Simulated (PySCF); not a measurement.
# C₄H₁₂AlN: NMR shifts, electronic excitations and K edges in gas and solvents

Aim: compute the NMR shifts, electronic excitations and K edges of C₄H₁₂AlN (`C/C=C\[CH2][AlH2-][NH3+]`), and see what a dielectric continuum does where one was used.

Computed with PySCF 2.14.0, with density-fitted response routines of our own, on a single molecule, in the gas phase or a continuum. Atoms are numbered from 0 throughout.

## (1) Starting geometry

18 atoms, charge 0, multiplicity 1; geometry from: GFN2-xTB.

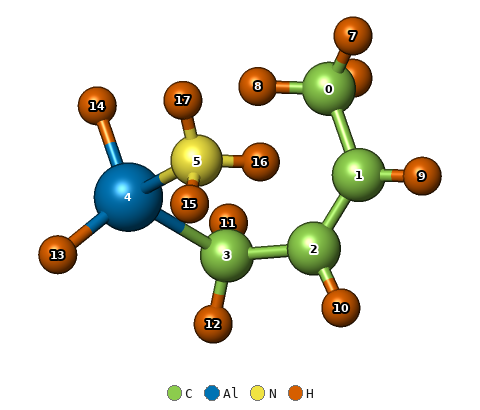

As it starts; carbon green, aluminium blue, nitrogen yellow, hydrogen orange, atoms numbered; sticks join atoms by distance.

## (2) Geometry optimisation at PBE0-D3(BJ)/def2-SVP

What the job is given:

```
{"job": {"xc": "PBE0", "basis": "def2-SVP", "d3": "d3bj", "grid": 1, "kind": "geom"}, "charge": 0, "multiplicity": 1}
C      1.401277     0.391373    -1.377787
C      1.531947     0.675673     0.087987
C      1.031139    -0.113976     1.040488
C      0.231431    -1.341305     0.799149
Al    -1.606206    -1.024788    -0.026126
N     -1.606228     1.037863    -0.006677
H      2.248547    -0.199574    -1.730511
H      1.381420     1.315625    -1.954353
H      0.488883    -0.178240    -1.573398
H      2.113450     1.548818     0.357096
H      1.175327     0.176275     2.075720
H      0.762581    -1.987640     0.083329
H      0.170018    -1.917162     1.730772
H     -2.880090    -1.274241     0.837303
H     -1.766756    -1.276090    -1.562610
H     -2.091632     1.412401     0.804248
H     -0.610326     1.278946     0.075913
H     -1.983542     1.482356    -0.838820
```

Standard output:

```text
step   0  E = -456.23743230  max force = 0.013405
step   1  E = -456.24111335  max force = 0.003137
step   2  E = -456.24130644  max force = 0.001352
step   3  E = -456.24138530  max force = 0.001462
step   4  E = -456.24139339  max force = 0.001349
step   5  E = -456.24145982  max force = 0.000422
step   6  E = -456.24148557  max force = 0.000507
step   7  E = -456.24153166  max force = 0.001258
step   8  E = -456.24161722  max force = 0.001061
step   9  E = -456.24174767  max force = 0.001154
step  10  E = -456.24191534  max force = 0.000887
step  11  E = -456.24205666  max force = 0.001327
step  12  E = -456.24212982  max force = 0.002065
step  13  E = -456.24234334  max force = 0.003703
step  14  E = -456.24255180  max force = 0.002892
step  15  E = -456.24285237  max force = 0.002190
step  16  E = -456.24295250  max force = 0.001507
step  17  E = -456.24299848  max force = 0.000683
step  18  E = -456.24301133  max force = 0.000379
optimisation converged
```

It took 2.9 min on 1 thread, shared host.

Relaxation path:

```csv
step,energy from step 0 (eV),largest force component (eV/Å)
0,0.0000,0.6893
1,-0.1002,0.1613
2,-0.1054,0.0695
3,-0.1076,0.0752
4,-0.1078,0.0694
5,-0.1096,0.0217
6,-0.1103,0.0261
7,-0.1115,0.0647
8,-0.1139,0.0546
9,-0.1174,0.0593
10,-0.1220,0.0456
11,-0.1258,0.0682
12,-0.1278,0.1062
13,-0.1336,0.1904
14,-0.1393,0.1487
15,-0.1475,0.1126
16,-0.1502,0.0775
17,-0.1515,0.0351
18,-0.1518,0.0195
```

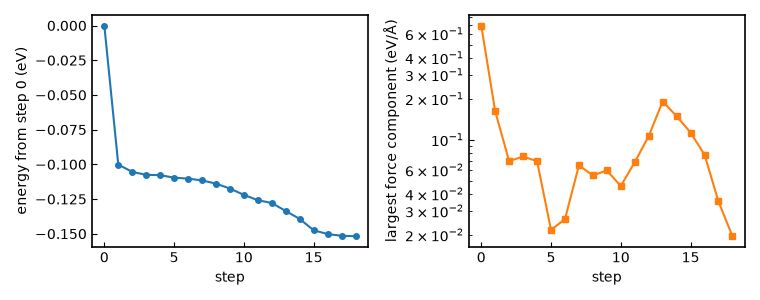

Energy and largest force along the relaxation.

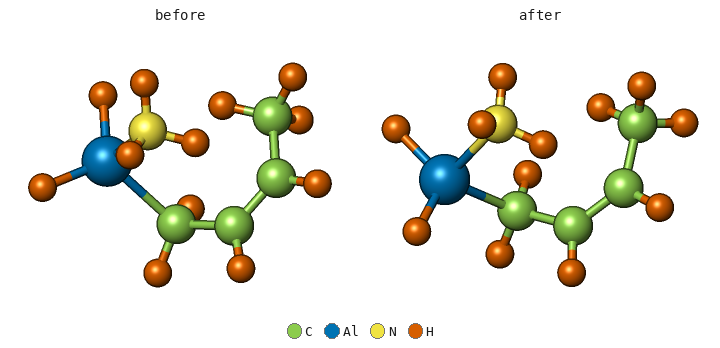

The geometry before (left) and after (right).

Distances of close pairs at the start and the end, largest changes first:

```csv
bond,before (Å),after (Å),change (Å)
Al4–H13,1.559,1.607,+0.048
Al4–H14,1.565,1.606,+0.041
C3–Al4,2.039,2.021,-0.018
C1–C2,1.335,1.352,+0.017
C0–H7,1.090,1.105,+0.016
Al4–N5,2.063,2.048,-0.015
C2–H10,1.085,1.098,+0.014
C1–H9,1.083,1.096,+0.013
```

The next job starts from the end point, and lists it.

```csv
at the end point,value
point group (found at 0.08 Å tolerance),C1
"rotational constants (GHz, main isotopes)","3.882, 1.747, 1.434"
dipole moment (D),4.41
```

## (3) NMR shieldings: PBE0/pcSseg-1 in acetonitrile

What the job is given:

```
{"job": {"kind": "nmr", "xc": "PBE0", "basis": "pcSseg-1", "solvent": "acetonitrile", "pop": true}, "charge": 0, "multiplicity": 1}
C      1.696253     0.618909    -1.285089
C      1.572933     0.562408     0.206955
C      0.922766    -0.385212     0.919329
C      0.081568    -1.494290     0.426253
Al    -1.854280    -0.913544     0.440697
N     -1.569506     0.993738    -0.248635
H      2.752947     0.563375    -1.597793
H      1.310594     1.566822    -1.702813
H      1.166291    -0.207762    -1.780679
H      2.119933     1.331071     0.765263
H      0.966956    -0.278656     2.011549
H      0.350990    -1.820721    -0.591573
H      0.158289    -2.370170     1.091224
H     -2.464166    -0.607185     1.895746
H     -2.809366    -1.562500    -0.675008
H     -2.200170     1.676050     0.171374
H     -0.603257     1.225163     0.037943
H     -1.628400     1.093450    -1.262041
```

With the program's defaults for keys left out, this is: GIAO PBE0/pcSseg-1 NMR shielding, non-relativistic, IEF-PCM acetonitrile.

Standard output:

```text
coarse grid: 14472 points
cycle   1  E = -456.3534320947  dE =  1.858e-01  |g| = 4.465e-01  |ddm| = 3.552e+00
cycle   2  E = -456.3484260450  dE =  5.006e-03  |g| = 4.818e-01  |ddm| = 8.336e-01
cycle   3  E = -456.4086394785  dE = -6.021e-02  |g| = 4.182e-02  |ddm| = 4.475e-01
cycle   4  E = -456.4089508814  dE = -3.114e-04  |g| = 2.463e-02  |ddm| = 5.481e-02
cycle   5  E = -456.4090926102  dE = -1.417e-04  |g| = 7.450e-03  |ddm| = 2.431e-02
cycle   6  E = -456.4091065789  dE = -1.397e-05  |g| = 1.458e-03  |ddm| = 7.214e-03
cycle   7  E = -456.4091070409  dE = -4.621e-07  |g| = 3.613e-04  |ddm| = 1.326e-03
final grid: 132184 points
cycle   8  E = -456.4401665884  dE = -3.333e-05  |g| = 7.914e-03  |ddm| = 2.667e-02
cycle   9  E = -456.4401612717  dE =  5.317e-06  |g| = 9.358e-03  |ddm| = 1.358e-02
cycle  10  E = -456.4401822453  dE = -2.097e-05  |g| = 4.758e-04  |ddm| = 7.096e-03
cycle  11  E = -456.4401822831  dE = -3.781e-08  |g| = 2.213e-04  |ddm| = 4.770e-04
cycle  12  E = -456.4401822940  dE = -1.097e-08  |g| = 6.288e-05  |ddm| = 2.075e-04
cycle  13  E = -456.4401822948  dE = -7.949e-10  |g| = 2.542e-05  |ddm| = 6.675e-05
converged SCF energy = -456.4401822948

GIAO shielding tensors (ppm)
atom      isotropic    diamagn.    paramagn.     s11        s22        s33       span
  0 C      170.510     248.761     -78.250    152.288    175.492    183.751     31.463
  1 C       63.374     257.741    -194.366    -44.045     77.427    156.741    200.786
  2 C       39.063     257.235    -218.172    -79.837     40.932    156.094    235.931
  3 C      169.890     251.396     -81.506    143.440    178.981    187.250     43.810
  4 Al     437.152     794.394    -357.242    412.392    447.552    451.514     39.122
  5 N      245.644     318.942     -73.299    225.884    251.272    259.776     33.891
  6 H       29.602      27.693       1.909     25.108     26.638     37.060     11.953
  7 H       29.757      29.879      -0.122     25.664     28.157     35.450      9.785
  8 H       29.325      31.767      -2.442     25.244     30.561     32.171      6.927
  9 H       25.931      32.117      -6.186     23.328     25.862     28.604      5.276
 10 H       25.226      32.315      -7.089     22.613     25.633     27.431      4.818
 11 H       29.653      31.691      -2.037     25.334     29.336     34.290      8.956
 12 H       30.117      29.759       0.358     26.114     27.612     36.625     10.510
 13 H       28.013      29.993      -1.980     24.993     26.082     32.963      7.970
 14 H       27.788      29.415      -1.627     25.142     25.778     32.443      7.301
 15 H       29.297      28.526       0.770     22.704     23.796     41.390     18.686
 16 H       27.249      32.824      -5.575     19.115     21.968     40.664     21.549
 17 H       29.260      30.354      -1.094     22.904     24.952     39.923     17.018
```

It took 25 s on 1 thread, shared host.

The references, computed at this level on geometries of the same kind, shield at (ppm): 1H TMS 31.24, 13C TMS 185.5, 15N NH3 268.5, 27Al AlH4- 479.8. Their shielding less the atom's gives the shift. The references are single molecules in the same continuum, so shifts against H2O, NH3, PH3, H3PO4 or CFCl3 are not on the usual liquid scales and can be off by tens of ppm. Shifts against hydride references such as AlH4− lie on their own scale. Atoms listed in one row are averaged.

```csv
atoms,environment,σ (ppm),δ (ppm)
C2,alkene CH,39.1,146.4
C1,alkene CH,63.4,122.1
C3,allylic sp3 CH2 bonded to Al,169.9,15.6
C0,allylic methyl carbon,170.5,15.0
H10,hydrogen on an alkene CH,25.23,6.01
H9,hydrogen on an alkene CH,25.93,5.31
"H13, H14","hydrogen on an aluminium bonded to C, N",27.90,3.34
"H15, H16, H17",hydrogen on a donor nitrogen of a Lewis adduct,28.60,2.64
"H6, H7, H8",hydrogen on an allylic methyl carbon,29.56,1.68
"H11, H12",hydrogen on an allylic sp3 CH2 bonded to Al,29.89,1.35
Al4,"aluminium bonded to C, N, 2 H",437.2,42.7
N5,donor nitrogen of a Lewis adduct,245.6,22.9
```

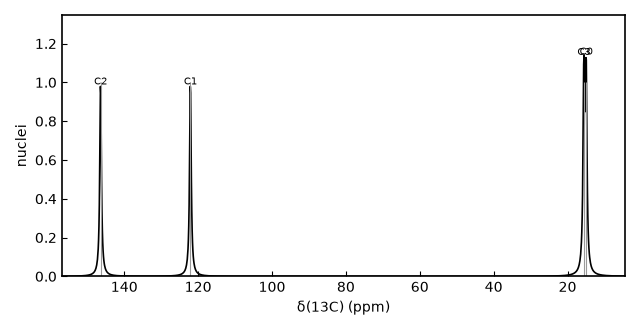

13C lines at the computed shifts, without couplings. Lines are broadened to a width of 0.53 ppm (Lorentzian).

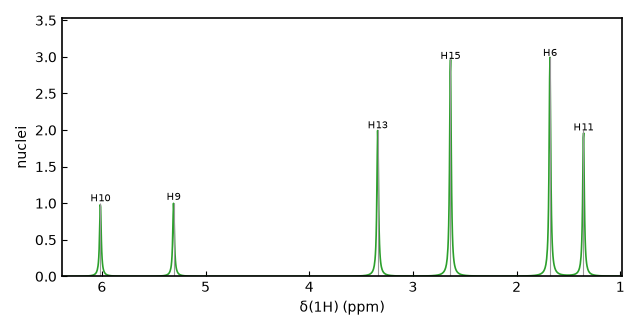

1H lines at the computed shifts, without couplings. Lines are broadened to a width of 0.02 ppm (Lorentzian).

Charges from the same density, by scheme (e):

```csv
atoms,Mulliken,IAO,Hirshfeld,ESP fit
C0,-0.25,-0.42,-0.12,-0.23
C1,-0.32,-0.22,-0.07,-0.13
C2,-0.21,-0.14,-0.05,-0.35
C3,-0.54,-0.62,-0.22,-0.25
Al4,0.89,0.64,0.35,0.67
N5,-0.51,-0.61,-0.16,-0.43
```

IAO charges:

C0 -0.42; C1 -0.22; C2 -0.14; C3 -0.62; Al4 0.64; N5 -0.61; H6 0.15; H7 0.14; H8 0.14; H9 0.14; H10 0.14; H11 0.14; H12 0.15; H13 -0.27; H14 -0.26; H15 0.31; H16 0.29; H17 0.30

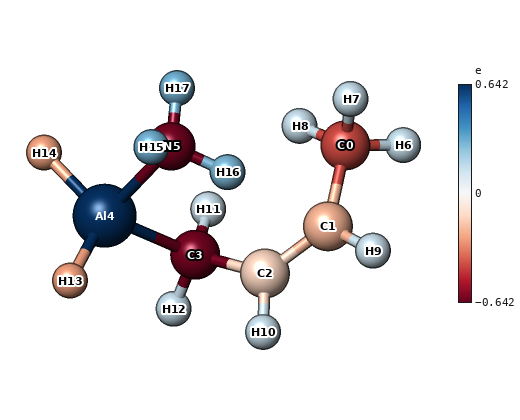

IAO charges, as colours on the atoms.

Mayer bond orders: C0–C1 1.05, C1–C2 1.85, C2–C3 1.08, C3–Al4 0.73, Al4–N5 0.45.

## (4) Nuclear shieldings: PBE0/pcSseg-1 in chloroform

The job, as its differences from that of step 3:

```diff
@@ -1,2 +1,2 @@
-{"job": {"kind": "nmr", "xc": "PBE0", "basis": "pcSseg-1", "solvent": "acetonitrile", "pop": true}, "charge": 0, "multiplicity": 1}
+{"job": {"kind": "nmr", "xc": "PBE0", "basis": "pcSseg-1", "solvent": "chloroform", "pop": false}, "charge": 0, "multiplicity": 1}
 C      1.696253     0.618909    -1.285089
```

Level: GIAO PBE0/pcSseg-1 NMR shielding, non-relativistic, IEF-PCM chloroform.

Standard output:

```text
coarse grid: 14472 points
cycle   1  E = -456.3477313314  dE =  1.913e-01  |g| = 4.503e-01  |ddm| = 3.552e+00
cycle   2  E = -456.3419128131  dE =  5.819e-03  |g| = 4.885e-01  |ddm| = 8.463e-01
cycle   3  E = -456.4038653885  dE = -6.195e-02  |g| = 4.561e-02  |ddm| = 4.627e-01
cycle   4  E = -456.4042385623  dE = -3.732e-04  |g| = 2.668e-02  |ddm| = 5.905e-02
cycle   5  E = -456.4044061602  dE = -1.676e-04  |g| = 7.728e-03  |ddm| = 2.646e-02
cycle   6  E = -456.4044213784  dE = -1.522e-05  |g| = 1.352e-03  |ddm| = 7.539e-03
cycle   7  E = -456.4044217628  dE = -3.844e-07  |g| = 3.705e-04  |ddm| = 1.179e-03
final grid: 132184 points
cycle   8  E = -456.4354956255  dE = -3.330e-05  |g| = 7.950e-03  |ddm| = 2.672e-02
cycle   9  E = -456.4354899006  dE =  5.725e-06  |g| = 9.464e-03  |ddm| = 1.379e-02
cycle  10  E = -456.4355114240  dE = -2.152e-05  |g| = 4.671e-04  |ddm| = 7.298e-03
cycle  11  E = -456.4355114596  dE = -3.562e-08  |g| = 2.239e-04  |ddm| = 4.812e-04
cycle  12  E = -456.4355114708  dE = -1.120e-08  |g| = 6.609e-05  |ddm| = 2.160e-04
cycle  13  E = -456.4355114717  dE = -9.110e-10  |g| = 2.587e-05  |ddm| = 7.185e-05
converged SCF energy = -456.4355114717

GIAO shielding tensors (ppm)
atom      isotropic    diamagn.    paramagn.     s11        s22        s33       span
  0 C      170.427     248.741     -78.314    152.371    175.233    183.676     31.305
  1 C       64.940     257.883    -192.943    -41.548     79.823    156.546    198.093
  2 C       37.817     257.103    -219.286    -81.460     38.841    156.070    237.530
  3 C      169.331     251.536     -82.205    142.690    178.704    186.599     43.909
  4 Al     435.639     794.428    -358.789    410.954    445.634    450.328     39.373
  5 N      245.505     318.916     -73.411    225.886    250.706    259.924     34.038
  6 H       29.539      27.680       1.859     25.032     26.569     37.017     11.985
  7 H       29.893      30.023      -0.130     25.808     28.334     35.536      9.728
  8 H       29.358      31.787      -2.429     25.297     30.581     32.195      6.898
  9 H       26.006      32.165      -6.158     23.355     25.969     28.695      5.340
 10 H       25.183      32.270      -7.087     22.551     25.607     27.392      4.841
 11 H       29.658      31.705      -2.048     25.340     29.336     34.298      8.958
 12 H       30.052      29.718       0.334     26.042     27.526     36.587     10.545
 13 H       27.882      29.782      -1.900     24.829     25.947     32.871      8.043
 14 H       27.654      29.211      -1.557     24.988     25.645     32.330      7.343
 15 H       29.482      28.768       0.714     22.932     24.031     41.482     18.550
 16 H       27.222      32.781      -5.559     19.129     21.867     40.671     21.542
 17 H       29.468      30.564      -1.095     23.137     25.218     40.051     16.914
```

It took 21 s on 1 thread, shared host.

Key values: δ C2 147.3, C1 120.2, C3 15.8, C0 14.7, H10 6.06, H9 5.24 ppm.

## (5) TDDFT and polarisability: wB97X-D/def2-SVPD

The job, as its differences from that of step 4:

```diff
@@ -1,2 +1,2 @@
-{"job": {"kind": "nmr", "xc": "PBE0", "basis": "pcSseg-1", "solvent": "chloroform", "pop": false}, "charge": 0, "multiplicity": 1}
+{"job": {"kind": "uv", "xc": "wB97X-D", "basis": "def2-SVPD", "dynamic": true, "nstates": 6, "ntriplets": 0}, "charge": 0, "multiplicity": 1}
 C      1.696253     0.618909    -1.285089
```

Level: TDDFT wB97X-D/def2-SVPD, vertical, gas phase, core orbitals frozen in the response.

Standard output:

```text
coarse grid: 14472 points
cycle   1  E = -456.4395809016  dE =  3.056e-01  |g| = 3.586e-01  |ddm| = 6.702e+00
cycle   2  E = -456.4689537797  dE = -2.937e-02  |g| = 2.245e-01  |ddm| = 1.088e+00
cycle   3  E = -456.4814492585  dE = -1.250e-02  |g| = 4.907e-02  |ddm| = 4.893e-01
cycle   4  E = -456.4821046975  dE = -6.554e-04  |g| = 1.765e-02  |ddm| = 1.200e-01
cycle   5  E = -456.4821807570  dE = -7.606e-05  |g| = 5.571e-03  |ddm| = 4.051e-02
cycle   6  E = -456.4821899369  dE = -9.180e-06  |g| = 1.145e-03  |ddm| = 1.505e-02
final grid: 132184 points
cycle   7  E = -456.5455956695  dE = -9.726e-05  |g| = 5.556e-03  |ddm| = 2.007e-01
cycle   8  E = -456.5455982475  dE = -2.578e-06  |g| = 4.869e-03  |ddm| = 2.805e-02
cycle   9  E = -456.5456031006  dE = -4.853e-06  |g| = 4.324e-04  |ddm| = 5.276e-03
cycle  10  E = -456.5456031755  dE = -7.497e-08  |g| = 1.478e-04  |ddm| = 2.729e-03
cycle  11  E = -456.5456031818  dE = -6.284e-09  |g| = 4.830e-05  |ddm| = 4.561e-04
cycle  12  E = -456.5456031828  dE = -9.447e-10  |g| = 2.021e-05  |ddm| = 1.721e-04
converged SCF energy = -456.5456031828

Static polarisability (au): isotropic 93.139, principal 81.470 86.112 111.835

Singlet excitations
state   eV       nm        f      main configurations
  1   5.6838    218.1   0.01761   H->L 0.87
  2   6.0010    206.6   0.31834   H->L+1 0.90
  3   6.4566    192.0   0.03081   H->L+2 0.65, H->L+3 0.16
  4   6.6612    186.1   0.03430   H-1->L 0.68, H-1->L+2 0.15
  5   6.7514    183.6   0.05373   H->L+4 0.77
  6   7.0837    175.0   0.01909   H->L+3 0.52, H->L+5 0.17, H->L+2 0.12
```

Run time: 41 s. Hardware: 1 thread, shared host.

Frontier orbitals and where they lie:

```csv
orbital,eV,atoms
HOMO−3,-11.25,"C3 17 %, C2 16 %, C1 12 %"
HOMO−2,-10.21,"Al4 20 %, C2 18 %, C3 15 %"
HOMO−1,-9.31,"Al4 37 %, H13 30 %, H14 26 %"
HOMO,-7.93,"C1 26 %, C3 22 %, C2 18 %"
LUMO,1.39,"Al4 35 %, H17 14 %, H15 12 %"
LUMO+1,2.13,"C2 27 %, C1 22 %, C3 8 %"
LUMO+2,2.29,"Al4 56 %, H13 7 %, H14 7 %"
```

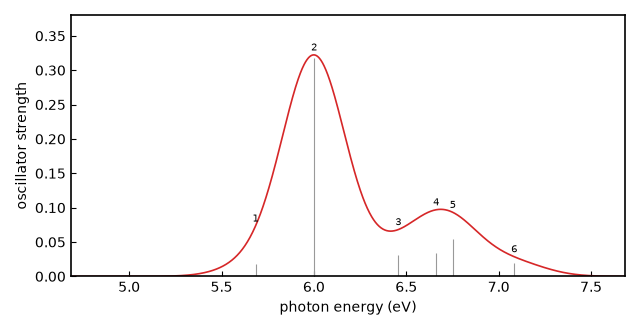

Absorption spectrum from the 6 singlet states computed; above the last one it falls off for lack of states. Lines are broadened to a width of 0.40 eV (Gaussian).

Ground-state properties from the same run:

```csv
property,computed
dipole moment (D),4.24
polarisability (Å³),13.80
HOMO–LUMO gap (eV),9.32
−ε(HOMO) (eV),7.93
C6 with itself (au),3112
```

## (6) TDDFT and polarisability: wB97X-D/def2-SVPD in acetonitrile

The job, as its differences from that of step 5:

```diff
@@ -1,2 +1,2 @@
-{"job": {"kind": "uv", "xc": "wB97X-D", "basis": "def2-SVPD", "dynamic": true, "nstates": 6, "ntriplets": 0}, "charge": 0, "multiplicity": 1}
+{"job": {"kind": "uv", "xc": "wB97X-D", "basis": "def2-SVPD", "solvent": "acetonitrile", "nstates": 6, "ntriplets": 0}, "charge": 0, "multiplicity": 1}
 C      1.696253     0.618909    -1.285089
```

Method: TDDFT wB97X-D/def2-SVPD, vertical, IEF-PCM acetonitrile (non-equilibrium linear response), core orbitals frozen in the response.

Standard output:

```text
coarse grid: 14472 points
cycle   1  E = -456.4617365261  dE =  2.844e-01  |g| = 3.394e-01  |ddm| = 6.720e+00
cycle   2  E = -456.4879611839  dE = -2.622e-02  |g| = 2.081e-01  |ddm| = 1.044e+00
cycle   3  E = -456.4988336764  dE = -1.087e-02  |g| = 4.307e-02  |ddm| = 4.321e-01
cycle   4  E = -456.4994143313  dE = -5.807e-04  |g| = 1.297e-02  |ddm| = 1.296e-01
cycle   5  E = -456.4994603394  dE = -4.601e-05  |g| = 4.874e-03  |ddm| = 3.360e-02
cycle   6  E = -456.4994684728  dE = -8.133e-06  |g| = 9.928e-04  |ddm| = 1.427e-02
final grid: 132184 points
cycle   7  E = -456.5627589857  dE = -9.856e-05  |g| = 5.530e-03  |ddm| = 2.062e-01
cycle   8  E = -456.5627618511  dE = -2.865e-06  |g| = 4.779e-03  |ddm| = 3.025e-02
cycle   9  E = -456.5627665385  dE = -4.687e-06  |g| = 4.476e-04  |ddm| = 5.233e-03
cycle  10  E = -456.5627666332  dE = -9.471e-08  |g| = 1.562e-04  |ddm| = 3.216e-03
cycle  11  E = -456.5627666415  dE = -8.336e-09  |g| = 5.150e-05  |ddm| = 5.214e-04
cycle  12  E = -456.5627666433  dE = -1.756e-09  |g| = 2.169e-05  |ddm| = 2.476e-04
cycle  13  E = -456.5627666435  dE = -2.327e-10  |g| = 7.463e-06  |ddm| = 9.811e-05
converged SCF energy = -456.5627666435

Static polarisability (au): isotropic 129.595, principal 114.906 121.261 152.618

Singlet excitations
state   eV       nm        f      main configurations
  1   5.9225    209.3   0.38417   H->L 0.45, H->L+1 0.29, H->L+2 0.16
  2   6.1218    202.5   0.06073   H->L+2 0.49, H->L 0.23, H->L+3 0.12
  3   6.3724    194.6   0.05415   H->L+1 0.48, H->L+2 0.29, H->L+3 0.12
  4   6.8599    180.7   0.05861   H->L+5 0.46, H->L+4 0.42
  5   7.1250    174.0   0.10800   H->L+3 0.55, H->L 0.23
  6   7.2214    171.7   0.05299   H->L+4 0.30, H->L+5 0.28, H-1->L+1 0.18
```

Run time: 35 s. Hardware: 1 thread, shared host.

In short: HOMO -7.85 eV, LUMO 1.84 eV; lowest singlet 5.92 eV.

## (7) Excited states and response: wB97X-D/def2-SVPD in chloroform

The job, as its differences from that of step 6:

```diff
@@ -1,2 +1,2 @@
-{"job": {"kind": "uv", "xc": "wB97X-D", "basis": "def2-SVPD", "solvent": "acetonitrile", "nstates": 6, "ntriplets": 0}, "charge": 0, "multiplicity": 1}
+{"job": {"kind": "uv", "xc": "wB97X-D", "basis": "def2-SVPD", "solvent": "chloroform", "nstates": 6, "ntriplets": 0}, "charge": 0, "multiplicity": 1}
 C      1.696253     0.618909    -1.285089
```

Level: TDDFT wB97X-D/def2-SVPD, vertical, IEF-PCM chloroform (non-equilibrium linear response), core orbitals frozen in the response.

Standard output:

```text
coarse grid: 14472 points
cycle   1  E = -456.4563996577  dE =  2.895e-01  |g| = 3.427e-01  |ddm| = 6.716e+00
cycle   2  E = -456.4828635282  dE = -2.646e-02  |g| = 2.115e-01  |ddm| = 1.036e+00
cycle   3  E = -456.4940529387  dE = -1.119e-02  |g| = 4.402e-02  |ddm| = 4.411e-01
cycle   4  E = -456.4946303887  dE = -5.774e-04  |g| = 1.365e-02  |ddm| = 1.229e-01
cycle   5  E = -456.4946781180  dE = -4.773e-05  |g| = 4.914e-03  |ddm| = 3.392e-02
cycle   6  E = -456.4946856750  dE = -7.557e-06  |g| = 9.549e-04  |ddm| = 1.351e-02
final grid: 132184 points
cycle   7  E = -456.5580063932  dE = -9.805e-05  |g| = 5.533e-03  |ddm| = 2.050e-01
cycle   8  E = -456.5580091432  dE = -2.750e-06  |g| = 4.801e-03  |ddm| = 2.962e-02
cycle   9  E = -456.5580138669  dE = -4.724e-06  |g| = 4.389e-04  |ddm| = 5.220e-03
cycle  10  E = -456.5580139513  dE = -8.432e-08  |g| = 1.533e-04  |ddm| = 3.044e-03
cycle  11  E = -456.5580139585  dE = -7.214e-09  |g| = 4.883e-05  |ddm| = 4.821e-04
cycle  12  E = -456.5580139598  dE = -1.298e-09  |g| = 2.045e-05  |ddm| = 2.118e-04
cycle  13  E = -456.5580139600  dE = -1.781e-10  |g| = 6.815e-06  |ddm| = 8.670e-05
converged SCF energy = -456.5580139600

Static polarisability (au): isotropic 117.361, principal 103.265 108.825 139.992

Singlet excitations
state   eV       nm        f      main configurations
  1   5.8856    210.7   0.36131   H->L 0.50, H->L+1 0.26, H->L+2 0.13
  2   6.0365    205.4   0.10314   H->L+2 0.51, H->L 0.24, H->L+1 0.10
  3   6.3921    194.0   0.04916   H->L+1 0.44, H->L+2 0.28, H->L+3 0.15
  4   6.8205    181.8   0.06128   H->L+4 0.52, H->L+5 0.35
  5   7.0797    175.1   0.05811   H-1->L 0.44, H-1->L+1 0.38
  6   7.1338    173.8   0.09471   H->L+3 0.55, H->L 0.17, H->L+1 0.09
```

Wall time 35 s (1 thread, shared host).

In short: HOMO -7.85 eV, LUMO 1.77 eV; lowest singlet 5.89 eV.

[end of part 1 of 2]
